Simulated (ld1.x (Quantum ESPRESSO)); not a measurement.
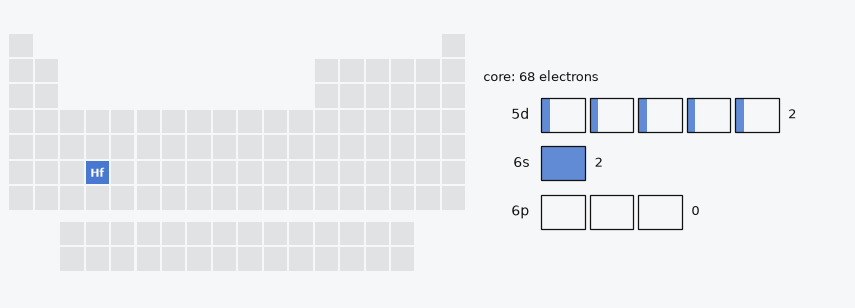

Fig. 1: Left, the place of hafnium in the periodic table; right, the valence shells of the reference configuration: a box for each of the 2l + 1 orbitals, shaded by the share of the shell that is filled, with the electron count at the right.

# Run report: Hf, pseudopotential generation

System: hafnium (Hf, Z = 72), core [Xe] 4f14, reference valence 5d2 6s2 6p0, valence charge 4.
Method: PAW potential, PBE, scalar-relativistic, made with ld1.x (Quantum ESPRESSO) 7.5.

**The input**
```
 &input
   title='Hf', zed=72., rel=1, dft='PBE', iswitch=3,
   config='[Xe] 4f14 5d2 5f-2 6s2 6p0',
   nld=4, rlderiv=4.00, eminld=-2.0, emaxld=5.0, deld=0.02
 /
 &inputp
   pseudotype=3, lpaw=.true., tm=.true., lloc=-1, rcloc=3.20,
   nlcc=.true., new_core_ps=.true.,
   which_augfun='BG', rmatch_augfun=1.70,
   file_pseudopw='Hf.UPF', file_wfcaegen='ae.wfc', file_wfcncgen='nc.wfc', file_beta='beta', file_chi='chi', file_wfcusgen='us.wfc'
 /
7
6S  1  0   2.00   0.00  2.30  3.15  0.0
6S  1  0   0.00   4.55  2.30  3.15  0.0
6P  2  1   0.00   0.00  3.00  3.70  0.0
6P  2  1   0.00   0.35  3.00  3.70  0.0
5D  3  2   2.00   0.00  2.90  3.25  0.0
5D  3  2   0.00   0.85  2.90  3.25  0.0
5F  4  3  -2.00   0.15  2.90  3.30  0.0
 &test
   configts(1)='5d2 6s2 6p0'
 /
```

Hardware: 1 CPU thread, shared host.

Run as:
```bash
ld1.x < Hf.in > Hf.out
```

**The program's output**
```
     Program LD1 v.7.5

     !!!!!!!!!!!!!!!!!!! WARNING !!!!!!!!!!!!!!!!!!!!!!!
     Message from routine ld1_readin:
     US requires at least two energies per channel 5F
     !!!!!!!!!!!!!!!!!!!!!!!!!!!!!!!!!!!!!!!!!!!!!!!!!!!
     --------------------------- All-electron run ----------------------------

     Hf
     scalar relativistic calculation

     atomic number is 72.00
     dft =PBE   lsd =0 sic =0 latt =0  beta=0.20 tr2=1.0E-14
     Exchange-correlation= PBE
                           (   1   4   3   4   0   0   0)
     mesh =1271 r(mesh) =  99.31870 a.u. xmin = -7.00 dx = 0.01250
     1 Ry =  13.60569312 eV, c = 137.03599908

     n l     nl                  e(Ry)          e(Ha)          e(eV)
     1 0     1S 1( 2.00)     -4798.6110     -2399.3055    -65288.4286
     2 0     2S 1( 2.00)      -820.6457      -410.3228    -11165.4529
     2 1     2P 1( 6.00)      -720.5158      -360.2579     -9803.1172
     3 0     3S 1( 2.00)      -186.9869       -93.4935     -2544.0869
     3 1     3P 1( 6.00)      -157.0786       -78.5393     -2137.1631
     4 0     4S 1( 2.00)       -37.6716       -18.8358      -512.5485
     4 1     4P 1( 6.00)       -27.8617       -13.9309      -379.0778
     3 2     3D 1(10.00)      -121.7032       -60.8516     -1655.8558
     5 0     5S 1( 2.00)        -4.9256        -2.4628       -67.0155
     5 1     5P 1( 6.00)        -2.6146        -1.3073       -35.5735
     4 2     4D 1(10.00)       -15.1900        -7.5950      -206.6705
     4 3     4F 1(14.00)        -1.2373        -0.6187       -16.8347
     5 2     5D 1( 2.00)        -0.1976        -0.0988        -2.6887
     6 0     6S 1( 2.00)        -0.3754        -0.1877        -5.1082
     6 1     6P 1( 0.00)        -0.1026        -0.0513        -1.3962

     final scf error:  9.5E-15 reached in  28 iterations

     Etot =  -30156.442974 Ry,  -15078.221487 Ha, -410299.308785 eV

     Ekin =   33046.727666 Ry,   16523.363833 Ha,  449623.635342 eV
     Encl =  -74400.522534 Ry,  -37200.261267 Ha,-1012270.677782 eV
     Eh   =   11812.508265 Ry,    5906.254132 Ha,  160717.362466 eV
     Exc  =    -615.156371 Ry,    -307.578186 Ha,   -8369.628810 eV

     normalization and overlap integrals

     s(1S/1S) =  1.000000  <r> =   0.0190  <r2> =    0.0005  r(max) =   0.0120
     s(2S/2S) =  1.000000  <r> =   0.0804  <r2> =    0.0076  r(max) =   0.0679
     s(2P/2P) =  1.000000  <r> =   0.0717  <r2> =    0.0063  r(max) =   0.0556
     s(3S/3S) =  1.000000  <r> =   0.2086  <r2> =    0.0498  r(max) =   0.1917
     s(3P/3P) =  1.000000  <r> =   0.2085  <r2> =    0.0504  r(max) =   0.1893
     s(4S/4S) =  1.000000  <r> =   0.4682  <r2> =    0.2475  r(max) =   0.4375
     s(4P/4P) =  1.000000  <r> =   0.4976  <r2> =    0.2818  r(max) =   0.4599
     s(3D/3D) =  1.000000  <r> =   0.1890  <r2> =    0.0419  r(max) =   0.1550
     s(5S/5S) =  1.000000  <r> =   1.1348  <r2> =    1.4495  r(max) =   1.0109
     s(5P/5P) =  1.000000  <r> =   1.3423  <r2> =    2.0507  r(max) =   1.1599
     s(4D/4D) =  1.000000  <r> =   0.5352  <r2> =    0.3323  r(max) =   0.4716
     s(4F/4F) =  1.000000  <r> =   0.6773  <r2> =    0.5953  r(max) =   0.4542
     s(5D/5D) =  1.000000  <r> =   2.5139  <r2> =    7.9530  r(max) =   1.6876
     s(6S/6S) =  1.000000  <r> =   3.4500  <r2> =   13.5887  r(max) =   2.8888
     s(6P/6P) =  1.000000  <r> =   5.1293  <r2> =   30.7367  r(max) =   4.0484

     ------------------------ End of All-electron run ------------------------

     --------------------- Generating PAW atomic setup --------------------

      Generating local potential from pseudized AE potential:
      Matching radius rcloc =   3.2000

      Local pseudo, rcloc= 3.233 Estimated cut-off energy=     2.32 Ry

      Computing core charge for nlcc:

       r > 1.96 : true rho core
      Core charge pseudized with two Bessel functions
      Integrated core pseudo-charge :  11.91
      Wfc-us  6S rcutus= 3.153  Estimated cut-off energy=     4.60 Ry
      Wfc-us  6S rcutus= 3.153  Estimated cut-off energy=     5.47 Ry
      Wfc-us  6P rcutus= 3.663  Estimated cut-off energy=     5.47 Ry
      Wfc-us  6P rcutus= 3.663  Estimated cut-off energy=     6.22 Ry
      Wfc-us  5D rcutus= 3.233  Estimated cut-off energy=    11.11 Ry
      Wfc-us  5D rcutus= 3.233  Estimated cut-off energy=    20.61 Ry
      Wfc-us  5F rcutus= 3.315  Estimated cut-off energy=    12.79 Ry
           3        1272        1271   99.318700937059646

 %%%%%%%%%%%%%%%%%%%%%%%%%%%%%%%%%%%%%%%%%%%%%%%%%%%%%%%%%%%%%%%%%%%%%%%%%%%%%%
     Error in routine compute_chi (1):
     n is too large
 %%%%%%%%%%%%%%%%%%%%%%%%%%%%%%%%%%%%%%%%%%%%%%%%%%%%%%%%%%%%%%%%%%%%%%%%%%%%%%

     stopping ...
```

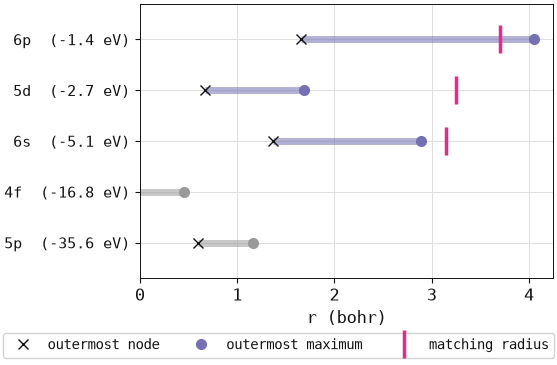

Fig. 2: Outer shells of the all-electron reference atom: each bar runs from the outermost node (or the nucleus) to the outermost maximum of u(r); the tick is the radius chosen for the pseudo-wave. Shells without a tick have no pseudo-wave of their own. Levels, nodes and maxima are from ld1.x, scalar-relativistic.

- Radii against the shells: 6s: 3.15 bohr, outside the maximum; 5d: 3.25 bohr, outside the maximum; 6p: 3.70 bohr, between node and maximum.

**What the run reported**

- outcome: ended with an error

**Diagnosis**

The generator stopped with the message “compute_chi: n is too large”. In words: the routine that builds χ = (ε − T − V_loc)φ ran off the radial mesh.

Timing: the run behind this lasted 0.15 s of wall time on one thread (processor not recorded).
